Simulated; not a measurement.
Geometry relaxation of CH$_{5}$Al (part 2 of 2)

The same run, continued: CH$_{5}$Al; RKS PBE0-D4/6-31G*. It belongs to a series of runs on one base structure; here: end point B relaxed.

Geometry of the input (Å):
```
Al -0.1379  0.1405  -1.0887
C  1.4957  -0.0410  1.6244
H  0.5265  -0.5407  1.7074
H  2.1562  -0.4083  2.4140
H  1.3579  1.0376  1.7392
H  1.9685  -0.2550  0.6520
H  -1.3471  0.0669  0.0677
```

### Trajectory as extended XYZ (Å, eV, eV/Å), 11 frames, from step=1 to step=11
```
7
Properties=species:S:1:pos:R:3:forces:R:3 step=1 energy=-7708.97049
Al   -0.1379    0.1405   -1.0887   -0.0756   0.0177  -0.0779
C     1.4957   -0.0410    1.6244    0.1140  -0.0637  -0.1254
H     0.5265   -0.5407    1.7074    0.0064   0.0035   0.0077
H     2.1562   -0.4083    2.4140    0.0034   0.0015   0.0047
H     1.3579    1.0376    1.7392    0.0096  -0.0002  -0.0147
H     1.9685   -0.2550    0.6520   -0.0675   0.0470   0.2169
H    -1.3471    0.0669    0.0677    0.0097  -0.0058  -0.0114
7
Properties=species:S:1:pos:R:3:forces:R:3 step=2 energy=-7708.98466
Al   -0.2780    0.1654   -1.2210   -0.0135   0.0056   0.0050
C     1.5444   -0.0485    1.6696    0.0687  -0.0063  -0.0751
H     0.5780   -0.5554    1.7425    0.0146  -0.0070  -0.0261
H     2.1954   -0.3980    2.4750   -0.0202   0.0184   0.0250
H     1.3944    1.0308    1.7634    0.0184  -0.0167   0.0056
H     2.0344   -0.2701    0.7127   -0.0779   0.0121   0.0711
H    -1.4486    0.0759   -0.0262    0.0100  -0.0061  -0.0056
7
Properties=species:S:1:pos:R:3:forces:R:3 step=3 energy=-7708.98310 accepted=F
Al   -0.3015    0.2205   -1.2206    0.0300   0.0114  -0.0235
C     1.5511   -0.0457    1.6615   -0.3482   0.0016   0.2540
H     0.5650   -0.5217    1.7046    0.0429   0.0504   0.0402
H     2.1522   -0.3986    2.5016    0.0648  -0.0510  -0.0222
H     1.4319    1.0365    1.7415   -0.0012   0.0604  -0.0334
H     2.0381   -0.2974    0.7256    0.2554  -0.0610  -0.2402
H    -1.4170    0.0066    0.0019   -0.0437  -0.0119   0.0250
7
Properties=species:S:1:pos:R:3:forces:R:3 step=4 energy=-7708.98632
Al   -0.2956    0.1992   -1.2165   -0.0060   0.0059   0.0064
C     1.5515   -0.0475    1.6664   -0.0247  -0.0104   0.0209
H     0.5741   -0.5371    1.7143    0.0144   0.0070   0.0013
H     2.1691   -0.3982    2.4978   -0.0143   0.0054  -0.0154
H     1.4185    1.0347    1.7464    0.0109   0.0011  -0.0054
H     2.0563   -0.2881    0.7261    0.0180  -0.0024  -0.0040
H    -1.4541    0.0369   -0.0185    0.0017  -0.0066  -0.0037
7
Properties=species:S:1:pos:R:3:forces:R:3 step=5 energy=-7708.98814
Al   -0.3340    0.2762   -1.1858   -0.0506  -0.0089   0.0664
C     1.5681   -0.0447    1.6556   -0.1081  -0.0654   0.1500
H     0.5643   -0.4907    1.6324    0.1261   0.0481   0.0247
H     2.0956   -0.4012    2.5517   -0.0931   0.0557  -0.1960
H     1.4775    1.0449    1.7012    0.0259  -0.0272  -0.0056
H     2.1311   -0.3297    0.7630    0.0506  -0.0092   0.0180
H    -1.4829   -0.0549   -0.0021    0.0493   0.0070  -0.0575
7
Properties=species:S:1:pos:R:3:forces:R:3 step=6 energy=-7708.99023
Al   -0.3478    0.3073   -1.1593   -0.0449  -0.0102   0.0607
C     1.5722   -0.0427    1.6480   -0.1050  -0.0421   0.1159
H     0.5612   -0.4676    1.5893    0.1069   0.0313   0.0248
H     2.0538   -0.4024    2.5669   -0.0694   0.0475  -0.1589
H     1.5044    1.0490    1.6806    0.0283  -0.0248  -0.0022
H     2.1657   -0.3477    0.7824    0.0386  -0.0102   0.0119
H    -1.4897   -0.0960    0.0080    0.0455   0.0085  -0.0522
7
Properties=species:S:1:pos:R:3:forces:R:3 step=7 energy=-7708.99333
Al   -0.3493    0.3842   -1.0929   -0.0578  -0.0227   0.0608
C     1.5682   -0.0402    1.6321    0.0231   0.0094  -0.0339
H     0.5481   -0.4330    1.5471    0.0461  -0.0058  -0.0205
H     1.9944   -0.3910    2.5769   -0.0156   0.0342  -0.0239
H     1.5433    1.0546    1.6290    0.0240  -0.0527   0.0156
H     2.1966   -0.3923    0.8061   -0.0777   0.0157   0.0602
H    -1.4815   -0.1823    0.0177    0.0579   0.0219  -0.0584
7
Properties=species:S:1:pos:R:3:forces:R:3 step=8 energy=-7708.99478
Al   -0.3595    0.4270   -1.0558   -0.0392  -0.0156   0.0326
C     1.5692   -0.0372    1.6254    0.0066   0.0158   0.0191
H     0.5411   -0.4045    1.5221    0.0358  -0.0069  -0.0008
H     1.9638   -0.3862    2.5854   -0.0245   0.0286  -0.0508
H     1.5774    1.0574    1.6082    0.0161  -0.0441   0.0082
H     2.2021   -0.4184    0.8182   -0.0344   0.0053   0.0266
H    -1.4742   -0.2382    0.0126    0.0398   0.0169  -0.0350
7
Properties=species:S:1:pos:R:3:forces:R:3 step=9 energy=-7708.99539
Al   -0.3882    0.4851   -1.0513   -0.0428  -0.0342   0.0551
C     1.5697   -0.0372    1.6271   -0.0193   0.0120   0.0187
H     0.5354   -0.3881    1.5307    0.0299   0.0106  -0.0120
H     1.9541   -0.3721    2.5950    0.0036   0.0132  -0.0290
H     1.6042    1.0558    1.5858    0.0007  -0.0334   0.0029
H     2.1930   -0.4512    0.8293   -0.0143  -0.0007   0.0155
H    -1.4485   -0.2923   -0.0006    0.0421   0.0323  -0.0513
7
Properties=species:S:1:pos:R:3:forces:R:3 step=10 energy=-7708.99574
Al   -0.3808    0.5020   -1.0209   -0.0398  -0.0259   0.0307
C     1.5692   -0.0357    1.6247   -0.0033   0.0152   0.0027
H     0.5322   -0.3782    1.5303    0.0094   0.0008   0.0026
H     1.9514   -0.3656    2.5948   -0.0023   0.0011  -0.0126
H     1.6150    1.0562    1.5743    0.0016  -0.0241  -0.0024
H     2.1874   -0.4633    0.8303   -0.0067   0.0054   0.0121
H    -1.4546   -0.3153   -0.0175    0.0411   0.0275  -0.0330
7
Properties=species:S:1:pos:R:3:forces:R:3 step=11 energy=-7708.99601
Al   -0.3879    0.5097   -1.0235    0.0026   0.0034  -0.0033
C     1.5681   -0.0364    1.6262   -0.0002   0.0004  -0.0001
H     0.5312   -0.3791    1.5375   -0.0003   0.0003   0.0001
H     1.9550   -0.3623    2.5952    0.0008   0.0000   0.0007
H     1.6147    1.0545    1.5703   -0.0001  -0.0003  -0.0004
H     2.1824   -0.4679    0.8314   -0.0005  -0.0006   0.0001
H    -1.4436   -0.3185   -0.0210   -0.0023  -0.0031   0.0029
```

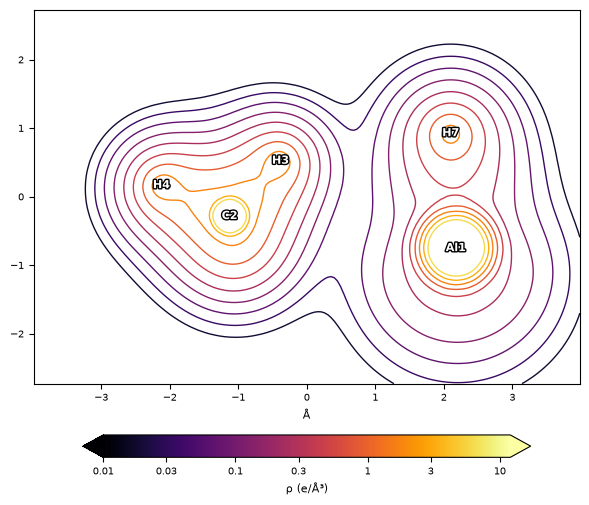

Total electron density on the plane of atoms H3, C2 and H4. The section cuts through Al, C and H sites. C–H (1.09 Å): ρ is about 1.9 e/Å³ halfway. Al–H (1.67 Å): ρ at the midpoint is about 0.47 e/Å³.

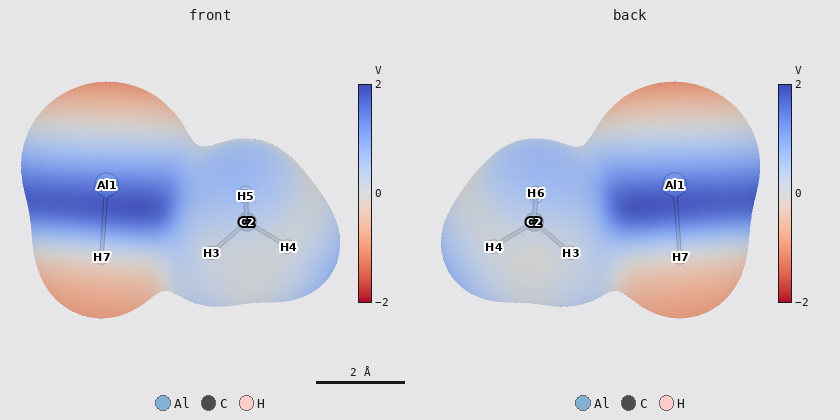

The molecular electrostatic potential painted on the density surface at 0.002 e/bohr³, seen at a tilt and from behind; red is negative and blue positive. A positive charge is drawn to the negative regions and a negative charge to the positive ones.

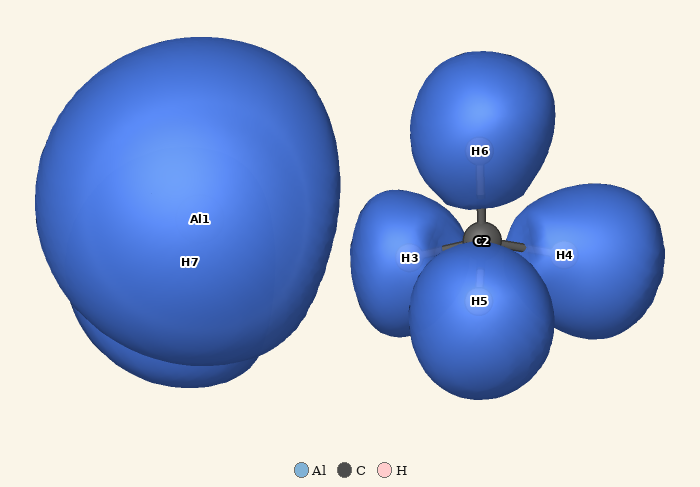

Isosurface of the electron localisation function at 0.8 (blue), seen from the side. Core shells and regions of very low density are left out.

### Results in brief

```json
{"quantity": "outcome", "value": "converged"}
{"quantity": "total energy", "value": "−7708.9960 eV"}
{"quantity": "mean-field energy", "value": "−7708.9200 eV"}
{"quantity": "largest force (length of the vector) at the end", "value": "0.005 eV/Å"}
{"quantity": "hardware", "value": "1 thread of Intel Xeon (Sapphire Rapids), 64 GiB of memory available, shared host"}
{"quantity": "wall time", "value": "10 s"}
{"quantity": "peak memory", "value": "0.11 GiB"}
```
